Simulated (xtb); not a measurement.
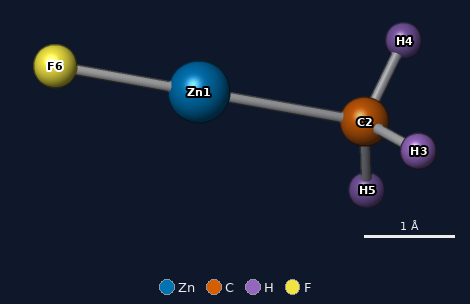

*The starting structure (ball-and-stick view, seen at a tilt; atoms are numbered from 1 in the order of the input). Sticks mark near contacts.*

Bond lengths as drawn: C–H 1.09 Å, C–Zn 1.97 Å and F–Zn 1.71 Å.

Molecular dynamics of CH₃FZn

The run: molecular dynamics of CH₃FZn. Method and program: GFN1-xTB (xtb 6.7.1).

The geometry was optimised with GFN1-xTB.

## Input file (coord)
```
$coord
     -0.012132041720      0.006084918121     -2.303727324009  zn
      0.007407726409     -0.003722760466      1.425250340454  c
     -0.840210029531      1.724677444901      2.149393391411  h
      1.935344113274     -0.133471356182      2.129815828759  h
     -1.061648136815     -1.608119137534      2.141645514300  h
     -0.028780528878      0.014550891160     -5.542415545437  f
$end
```

## File .CHRG
```
0
```

## File .UHF
```
0
```

## File detailed.inp
```
$md
   temp=500
   time=0.2
   step=0.1
   dump=20
   hmass=1
   shake=0
   nvt=false
$end
```

Launched with:
```bash
xtb coord --md --gfn 1 --input detailed.inp > coord.out
```

## Output
```
* xtb version 6.7.1
   ID    Z sym.   atoms
    1   30 zn     1
    2    6 c      2
    3    1 h      3-5
    4    9 f      6

           -------------------------------------------------
          |                Calculation Setup                |
           -------------------------------------------------

          program call               : xtb coord --md --gfn 1 --input detailed.inp
          coordinate file            : coord
          omp threads                :                     1

           -------------------------------------------------
          |                 G F N 1 - x T B                 |
           -------------------------------------------------

      * Hamiltonian:
        H0-scaling (s, p, d)           1.850000    2.250000    2.000000
        zeta-weighting                 0.000000
      * Dispersion:
        s8                             2.400000
        a1                             0.630000
        a2                             5.000000
        s9                             0.000000
      * Repulsion:
        kExp                           1.500000
        rExp                           1.000000
      * Coulomb:
        alpha                          2.000000
        third order                    atomic
        anisotropic                    false
      * Halogen bond correction:
        rad-scale                      1.300000
        damping                        0.440000

          ...................................................
          :                      SETUP                      :
          :.................................................:
          :  # basis functions                  18          :
          :  # atomic orbitals                  18          :
          :  # shells                           12          :
          :  # electrons                        16          :
          :  # halogen bonds                     0          :
          :  max. iterations                   250          :
          :  Hamiltonian                  GFN1-xTB          :
          :  restarted?                      false          :
          :  GBSA solvation                  false          :
          :  PC potential                    false          :
          :  electronic temp.          300.0000000     K    :
          :  accuracy                    1.0000000          :
          :  -> integral cutoff          0.2500000E+02      :
          :  -> integral neglect         0.1000000E-07      :
          :  -> SCF convergence          0.1000000E-05 Eh   :
          :  -> wf. convergence          0.2000000E-04 e    :
          :  Broyden damping             0.4000000          :
          :  net charge                          0          :
          :  unpaired electrons                  0          :
          ...................................................

 iter      E             dE          RMSdq      gap      omega  full diag
   1     -9.6983801 -0.969838E+01  0.670E+00    4.87       0.0  T
   2     -9.7167929 -0.184129E-01  0.453E+00    4.54       1.0  T
   3     -9.7136973  0.309562E-02  0.826E-01    4.63       1.0  T
   4     -9.7183651 -0.466775E-02  0.182E-01    4.58       1.0  T
   5     -9.7184307 -0.656587E-04  0.380E-02    4.58       1.1  T
   6     -9.7184319 -0.113619E-05  0.773E-04    4.58      52.8  T
   7     -9.7184319 -0.116811E-08  0.120E-04    4.58     340.2  T
   8     -9.7184319 -0.104734E-10  0.897E-05    4.58     455.0  T

   *** convergence criteria satisfied after 8 iterations ***

         #    Occupation            Energy/Eh            Energy/eV
      -------------------------------------------------------------
         1        2.0000           -0.7227188             -19.6662
         2        2.0000           -0.6303502             -17.1527
         3        2.0000           -0.5276381             -14.3578
         4        2.0000           -0.5276370             -14.3577
         5        2.0000           -0.4831262             -13.1465
         6        2.0000           -0.4408972             -11.9974
         7        2.0000           -0.4408971             -11.9974
         8        2.0000           -0.4251059             -11.5677 (HOMO)
         9                         -0.2568451              -6.9891 (LUMO)
        10                         -0.1725670              -4.6958
        11                         -0.1725667              -4.6958
        12                         -0.1368109              -3.7228
        13                         -0.0393909              -1.0719
       ...                                ...                  ...
        18                          0.5170704              14.0702
      -------------------------------------------------------------
                  HL-Gap            0.1682609 Eh            4.5786 eV
             Fermi-level           -0.3409755 Eh           -9.2784 eV

 SCC (total)                   0 d,  0 h,  0 min,  0.005 sec
 SCC setup                      ...        0 min,  0.000 sec (  2.502%)
 Dispersion                     ...        0 min,  0.000 sec (  0.919%)
 classical contributions        ...        0 min,  0.000 sec (  0.364%)
 integral evaluation            ...        0 min,  0.001 sec ( 24.025%)
 iterations                     ...        0 min,  0.001 sec ( 28.651%)
 molecular gradient             ...        0 min,  0.002 sec ( 40.109%)
 printout                       ...        0 min,  0.000 sec (  3.187%)

         :::::::::::::::::::::::::::::::::::::::::::::::::::::
         ::                     SUMMARY                     ::
         :::::::::::::::::::::::::::::::::::::::::::::::::::::
         :: total energy              -9.659677446837 Eh    ::
         :: gradient norm              0.000075405290 Eh/a0 ::
         :: HOMO-LUMO gap              4.578611600324 eV    ::
         ::.................................................::
         :: SCC energy                -9.718431865958 Eh    ::
         :: -> electrostatic           0.054872436669 Eh    ::
         :: repulsion energy           0.059797336122 Eh    ::
         :: dispersion energy         -0.001042917001 Eh    ::
         :: halogen bond corr.         0.000000000000 Eh    ::
         :: add. restraining           0.000000000000 Eh    ::
         :: total charge               0.000000000000 e     ::
         :::::::::::::::::::::::::::::::::::::::::::::::::::::

           -------------------------------------------------
          |                Property Printout                |
           -------------------------------------------------

    * Orbital Energies and Occupations

         #    Occupation            Energy/Eh            Energy/eV
      -------------------------------------------------------------
         1        2.0000           -0.7227188             -19.6662
         2        2.0000           -0.6303502             -17.1527
         3        2.0000           -0.5276381             -14.3578
         4        2.0000           -0.5276370             -14.3577
         5        2.0000           -0.4831262             -13.1465
         6        2.0000           -0.4408972             -11.9974
         7        2.0000           -0.4408971             -11.9974
         8        2.0000           -0.4251059             -11.5677 (HOMO)
         9                         -0.2568451              -6.9891 (LUMO)
        10                         -0.1725670              -4.6958
        11                         -0.1725667              -4.6958
        12                         -0.1368109              -3.7228
        13                         -0.0393909              -1.0719
        14                         -0.0393889              -1.0718
        15                          0.2523003               6.8654
        16                          0.2523094               6.8657
        17                          0.2784131               7.5760
        18                          0.5170704              14.0702
      -------------------------------------------------------------
                  HL-Gap            0.1682609 Eh            4.5786 eV
             Fermi-level           -0.3409755 Eh           -9.2784 eV

  Mulliken/CM5 charges         n(s)   n(p)   n(d)
     1zn    0.54261  0.66128   0.998  0.460  0.000
     2c    -0.20392 -0.38987   1.030  3.174  0.000
     3h     0.04935  0.09777   0.951  0.000  0.000
     4h     0.04936  0.09777   0.951  0.000  0.000
     5h     0.04935  0.09777   0.951  0.000  0.000
     6f    -0.48675 -0.56471   1.834  5.653  0.000

Wiberg/Mayer (AO) data.
largest (>0.10) Wiberg bond orders for each atom

 ---------------------------------------------------------------------------
     #   Z sym  total        # sym  WBO       # sym  WBO       # sym  WBO
 ---------------------------------------------------------------------------
     1  30 zn   1.830 --     2 c    0.946     6 f    0.776
     2   6 c    3.972 --     3 h    0.960     5 h    0.960     4 h    0.960
                             1 zn   0.946     6 f    0.145
     3   1 h    1.001 --     2 c    0.960
     4   1 h    1.001 --     2 c    0.960
     5   1 h    1.001 --     2 c    0.960
     6   9 f    0.927 --     1 zn   0.776     2 c    0.145
 ---------------------------------------------------------------------------

Topologies differ in total number of bonds
Writing topology from bond orders to xtbtopo.mol

 dipole moment from electron density (au)
     X       Y       Z
   0.0077  -0.0040   1.4992  total (Debye):    3.811

           -------------------------------------------------
          | TOTAL ENERGY               -9.659677446837 Eh   |
          | GRADIENT NORM               0.000075405290 Eh/α |
          | HOMO-LUMO GAP               4.578611600324 eV   |
           -------------------------------------------------
           -------------------------------------------------
          |               Molecular Dynamics                |
           -------------------------------------------------
 trajectories on xtb.trj or xtb.trj.<n>

 MD time /ps        :    0.20
 dt /fs             :    0.10
 SCC accuracy       :    2.00
 temperature /K     :  500.00
 max steps          :  2000
 block length (av.) :  5000
 dumpstep(trj) /fs  :   20.00   200
 dumpstep(coords)/fs: 1000.00 10000
 H atoms mass (amu) :     1
 # deg. of freedom  :    18
 SHAKE off
         time (ps)    <Epot>      Ekin   <T>   T     Etot       error
      0    0.00      0.00000   0.0713    0.    0.    -9.58842   -0.0000
    200    0.02     -9.57941   0.0221 1224.  776.    -9.59272    0.0005
    400    0.04     -9.60338   0.0220 1230.  773.    -9.59258    0.0003
    600    0.06     -9.61176   0.0545 1244. 1913.    -9.59121   -0.0010
    800    0.08     -9.61494   0.0428 1216. 1501.    -9.59084   -0.0014
   1000    0.10     -9.61727   0.0126 1214.  443.    -9.59205   -0.0002
   1200    0.12     -9.61797   0.0350 1182. 1229.    -9.59427    0.0020
   1400    0.14     -9.61830   0.0506 1154. 1775.    -9.59300    0.0007
   1600    0.16     -9.61879   0.0165 1141.  579.    -9.59143   -0.0008
   1800    0.18     -9.61947   0.0196 1141.  689.    -9.59461    0.0023
 average properties
 Epot               :  -9.6198198898519802
 Epot (accurate SCC):  -9.6245154632111714
 Ekin               :   3.2344108764999047E-002
 Etot               :  -9.5874757810869831
 T                  :   1134.8301527049405
 normal exit of md()

------------------------------------------------------------------------
------------------------------------------------------------------------
 total:
 *  cpu-time:     0 d,  0 h,  0 min,  7.869 sec
 * ratio c/w:     0.999 speedup
 SCF:
 *  cpu-time:     0 d,  0 h,  0 min,  0.005 sec
 * ratio c/w:     1.000 speedup
 MD:
 *  cpu-time:     0 d,  0 h,  0 min,  7.856 sec
 * ratio c/w:     0.999 speedup
```

## Standard error
```
normal termination of xtb
```

## Trajectory as extended XYZ (Å, eV, eV/Å), 10 frames, from step=0 to step=9
```
6
Properties=species:S:1:pos:R:3 step=0 time_fs=0.0 energy=-262.85321
Zn   -0.0064    0.0032   -1.2191
C     0.0039   -0.0020    0.7542
H    -0.4446    0.9127    1.1374
H     1.0241   -0.0706    1.1271
H    -0.5618   -0.8510    1.1333
F    -0.0152    0.0077   -2.9329
6
Properties=species:S:1:pos:R:3 step=1 time_fs=20.0 energy=-261.63277
Zn    0.0547    0.0708   -1.2039
C    -0.0906   -0.1858    0.8862
H    -0.7078    0.6891    1.1154
H     0.9647    0.0307    1.1764
H    -0.8805   -0.6997    1.1874
F    -0.1316   -0.1104   -3.0714
6
Properties=species:S:1:pos:R:3 step=2 time_fs=40.0 energy=-261.62709
Zn    0.1052    0.1104   -1.1992
C    -0.1782   -0.1766    0.8022
H    -0.9121    0.4277    1.4843
H     0.8646   -0.2281    1.2290
H    -1.0359   -1.1510    0.5949
F    -0.2260   -0.2013   -3.0256
6
Properties=species:S:1:pos:R:3 step=3 time_fs=60.0 energy=-262.47404
Zn    0.1374    0.1527   -1.2181
C    -0.2602   -0.2841    0.5707
H    -0.7856    0.5699    1.1098
H     0.5503   -0.4968    1.2922
H    -0.8857   -1.3115    0.6242
F    -0.2831   -0.2640   -2.7992
6
Properties=species:S:1:pos:R:3 step=4 time_fs=80.0 energy=-262.14446
Zn    0.1816    0.2025   -1.2452
C    -0.3629   -0.4158    0.5432
H    -0.7957    0.5050    0.8038
H     0.3338   -0.5780    1.3030
H    -0.8172   -1.3082    0.5435
F    -0.3616   -0.3444   -2.6688
6
Properties=species:S:1:pos:R:3 step=5 time_fs=100.0 energy=-261.35638
Zn    0.2444    0.2490   -1.2206
C    -0.4522   -0.3963    0.6074
H    -1.2678   -0.1049    1.2178
H     0.4166   -0.7092    1.1240
H    -0.8321   -1.4244   -0.3058
F    -0.5000   -0.4716   -2.7617
6
Properties=species:S:1:pos:R:3 step=6 time_fs=120.0 energy=-262.02636
Zn    0.2662    0.2840   -1.1970
C    -0.4477   -0.5348    0.4368
H    -1.2127    0.1998    0.7040
H     0.2988   -0.6181    1.2575
H    -1.0988   -1.2700    0.3685
F    -0.5606   -0.5334   -2.7507
6
Properties=species:S:1:pos:R:3 step=7 time_fs=140.0 energy=-262.41523
Zn    0.2580    0.2692   -1.2262
C    -0.4546   -0.5099    0.3953
H    -1.3488    0.2292    0.6289
H     0.2179   -0.6830    1.3131
H    -0.9601   -1.4435    0.0211
F    -0.5238   -0.4872   -2.6046
6
Properties=species:S:1:pos:R:3 step=8 time_fs=160.0 energy=-261.44508
Zn    0.2509    0.2433   -1.2623
C    -0.5263   -0.4294    0.4570
H    -1.5001   -0.2827    1.0205
H     0.3894   -0.6595    1.1098
H    -0.5849   -1.5419   -0.3222
F    -0.4750   -0.4183   -2.5114
6
Properties=species:S:1:pos:R:3 step=9 time_fs=180.0 energy=-261.61654
Zn    0.2500    0.2572   -1.2160
C    -0.4394   -0.5280    0.4625
H    -1.0998    0.2568    0.3233
H     0.0999   -0.4651    1.3534
H    -0.8067   -1.3881    0.6000
F    -0.5209   -0.4503   -2.6988
```

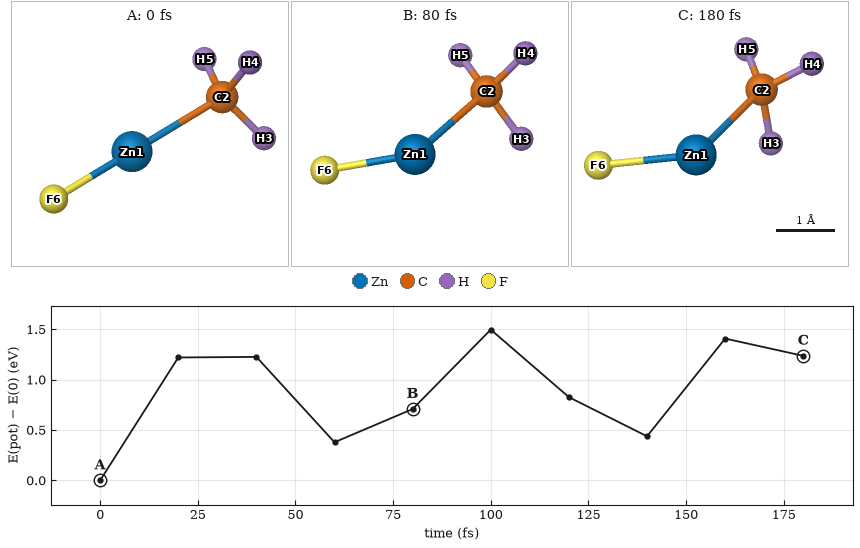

*Frames of the molecular dynamics (ball-and-stick, seen at a tilt) above the curves, on which the letters mark them.*

The trajectory kept here has 10 frames over 180 fs. The potential energy ends 1.237 eV above its first value. After an unweighted best fit of the last frame on the first, the root-mean-square displacement is 0.53 Å.

## Results in brief

```csv
quantity,value
outcome,finished
trajectory,"10 frames kept, 180 fs"
electrons treated,16
potential energy (first step),−9.659677 hartree
dispersion energy (first step),−0.001043 hartree
basis functions (first step),18
hardware,"1 thread of Intel Xeon @ 2.70GHz, 189 GiB of memory available, shared host"
wall time,7.9 s
peak memory,0.072 GiB
```

So short a trajectory is not equilibrated.
